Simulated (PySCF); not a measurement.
# TaCl3: singlet, from a T-shaped start

Where does singlet TaCl3 go from a T-shaped start, is the end point a minimum, and what are its modes, charges and moments?

Method: PBE, basis Ta def2-SVP with ECP60, Cl def2-SVP, scalar-relativistic core potentials, no spin–orbit coupling, density fitting; program: PySCF 2.14.0.

## (1) Where the work starts

4 atoms, charge 0, spin multiplicity 1.

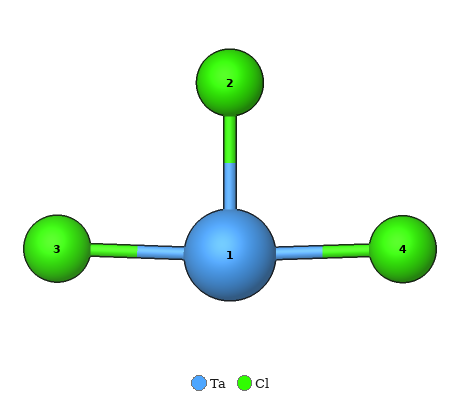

Start geometry, drawn with tantalum blue, chlorine green; atoms are numbered from 1 in the order of the file.

```xyz
4
charge 0 multiplicity 1
Ta    0.0000    0.0000   -0.3206
Cl    0.0000    0.0000    2.1294
Cl    2.4485    0.0000   -0.2351
Cl   -2.4485    0.0000   -0.2351
```

## (2) Relaxation: T-shaped start, singlet

The steps below are one call of a driver around PySCF. For each, scf.py gives the equivalent set-up of the SCF; relaxations use the driver's own optimiser. Before each start the driver seeks the lowest SCF state from one or more starting densities and follows internal instabilities, so scf.py alone need not reach the same state.

The program finds C2v symmetry in the start, which this walk keeps. The walk stops when the largest gradient is under 0.0003 Eh/bohr and the energy has settled too.

scf.py

```python
from pyscf import gto, scf, dft
mol = gto.M(atom='''
Ta     0.000000     0.000000    -0.320629
Cl     0.000000     0.000000     2.129371
Cl     2.448500    -0.000000    -0.235129
Cl    -2.448500     0.000000    -0.235129''',
    basis={'Ta': 'def2-SVP', 'Cl': 'def2-SVP'},
    ecp={'Ta': 'def2-SVP'},
    charge=0, spin=0)
mf = dft.RKS(mol, xc='PBE')
mf.grids.atom_grid = (50, 194)
aux = {'Ta': 'def2-universal-JKFIT', 'Cl': 'def2-universal-JKFIT'}
mf = mf.density_fit(auxbasis=aux)
mf.kernel()
```

Steps of the walk:

```tsv
step	energy (Eh)	change (kJ/mol)	largest symmetric gradient (Eh/bohr)
0	-1436.725818	0.00	0.07249
1	-1436.752368	-69.71	0.04749
2	-1436.767056	-108.27	0.03781
3	-1436.775366	-130.09	0.02115
4	-1436.784907	-155.14	0.01507
5	-1436.787998	-163.25	0.00768
6	-1436.788902	-165.63	0.00447
7	-1436.789107	-166.16	0.00261
8	-1436.789117	-166.19	0.00098
9	-1436.789117	-166.19	0.00004
```

The walk took 17 s on 4 threads, shared host.

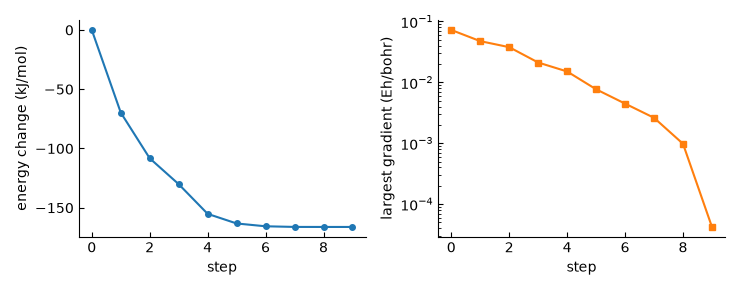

How energy and gradient fall.

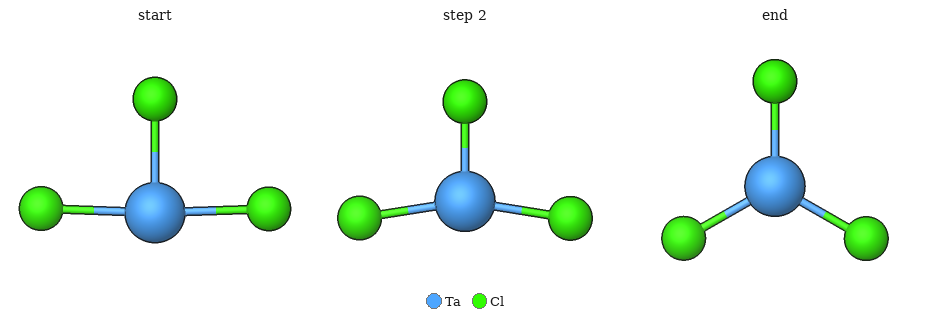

Start and end of the relaxation, with a step between.

After 9 steps and 166.2 kJ/mol it ends at D3h: Ta–Cl 2.263 Å (×3); Cl–Ta–Cl 119.8° (×2), Cl–Ta–Cl 120.4°.

## (3) Hessian and properties

On the finer grid the gradient is checked again; gradients at displacements of ±0.01 bohr then give force constants and infrared intensities.

Edit scf.py of step 2 so:

```diff
@@ -3,4 +3,4 @@
-Ta     0.000000     0.000000    -0.320629
-Cl     0.000000     0.000000     2.129371
-Cl     2.448500    -0.000000    -0.235129
-Cl    -2.448500     0.000000    -0.235129''',
+Ta     0.000000    -0.000000     0.000000
+Cl    -0.003517     0.000000     2.262985
+Cl     1.961562    -0.000000    -1.128447
+Cl    -1.958044     0.000000    -1.134539''',
@@ -11 +11 @@
-mf.grids.atom_grid = (50, 194)
+mf.grids.atom_grid = (75, 302)
```

The driver hands on the density of the step before, so the log starts near convergence.

SCF at the final geometry:

```text
init E= -1436.78927968406
  HOMO = -0.164945694118193  LUMO = -0.1366000269856  gap/eV = 0.77132
cycle= 1 E= -1436.78927968406  delta_E= 4.09e-12  |g|= 4.69e-06  |ddm|= 9.72e-06
  HOMO = -0.164946132144618  LUMO = -0.136600663126172  gap/eV = 0.77132
Extra cycle  E= -1436.78927968403  delta_E= 2.91e-11  |g|= 1.01e-05  |ddm|= 1.98e-05
converged SCF energy = -1436.78927968403
```

The whole step took 12 s.

Geometry: D3h; Ta–Cl 2.263 Å (×3); Cl–Ta–Cl 120.0° (×3).

Modes, for the most abundant isotopes:

```
symmetry  ω (cm⁻¹)  IR (km/mol)     type
    a2''        90          0.4     bend
      e'        91          0.0     bend
     a1'       392          0.0  stretch
      e'       418          104  stretch
```

No imaginary mode, so this is a minimum.

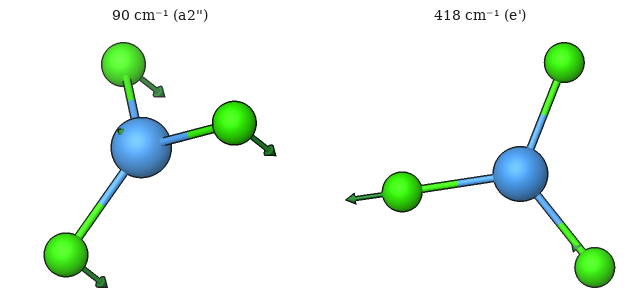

Displacements of 2 of the modes, as arrows (one member where a mode is degenerate).

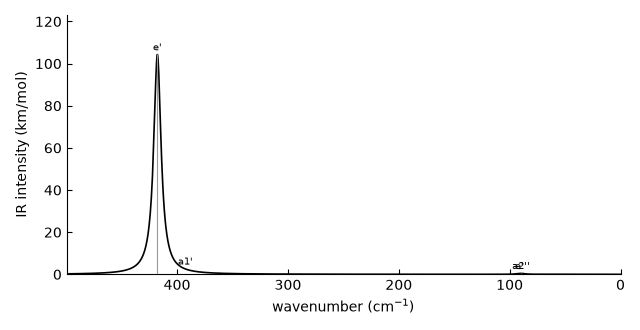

The harmonic infrared spectrum (widths in cm⁻¹). Lines are broadened to a width of 8 cm⁻¹ (Lorentzian).

Constants and moments:

```
Dipole moment                                                   : 0.00 D
Highest occupied level                                          : -4.49 eV
Lowest empty level                                              : -3.72 eV
Rotational constants                                            : 0.06276, 0.06276, 0.03138 cm⁻¹
Zero-point energy                                               : 9.0 kJ/mol
Principal polarisabilities                                      : 76.6, 82.7, 82.7 bohr³
Atomisation energy without zero-point energy                    : 1433 kJ/mol
Principal traceless quadrupole moments about the centre of mass : -4.77, 2.38, 2.38 D Å
Entropy at 298.15 K and 1 bar                                   : 343.1 J/(mol K)
Heat capacity Cp at 298.15 K                                    : 76.0 J/(mol K)
Enthalpy at 298.15 K above 0 K                                  : 18.21 kJ/mol
Rotational symmetry number                                      : 6
```

Charges (e) and bond orders:

| atom | Mulliken | Löwdin | polar tensor | Mayer order to Ta1 |
| --- | --- | --- | --- | --- |
| Ta1 | 0.36 | -0.78 | 0.96 | – |
| Cl2,3,4 | -0.12 | 0.26 | -0.32 | 1.41 |

Mulliken populations on Ta1 (outside its core potential): s 3.02, p 6.29, d 3.25, f 0.09.

## (4) Would spin polarisation lower it?

At the lowest minimum the closed shell is tested against spin polarisation, on the (50, 194) grid. It is unstable: an open-shell solution lies lower. That solution was not followed to a minimum here.

## (5) Outcome

| quantity | value |
| --- | --- |
| minimum | singlet, D3h (closed shell, unstable towards spin polarisation) |
| geometry | Ta–Cl 2.263 Å (×3); Cl–Ta–Cl 120.0° (×3) |
| wavenumbers (cm⁻¹) | 90 (a2''), 91 (e'), 392 (a1'), 418 (e') |
| dipole moment | 0.00 D |
| highest occupied, lowest empty level | -4.49, -3.72 eV |
| polar-tensor charge of Ta1 | +0.96 e |
| zero-point energy | 9.0 kJ/mol |

**Reading.** The T-shaped start (C2v) ends in a minimum of D3h symmetry. In the infrared the band at 418 cm⁻¹ (e', stretch) leads. The dipole vanishes although Ta1 carries +1.0 e by the polar tensor: the bond dipoles cancel. Other starts or spin states, not run here, may lie lower. The soft modes, below some 90 cm⁻¹, carry numerical noise of tens of cm⁻¹, and the entropy with them. A stability analysis at the minimum finds the closed shell unstable towards spin polarisation: an open-shell solution lies lower, and these values are not those of the lowest state. With an element this heavy the missing spin–orbit coupling can shift these numbers.

The search up to here took 38 s.
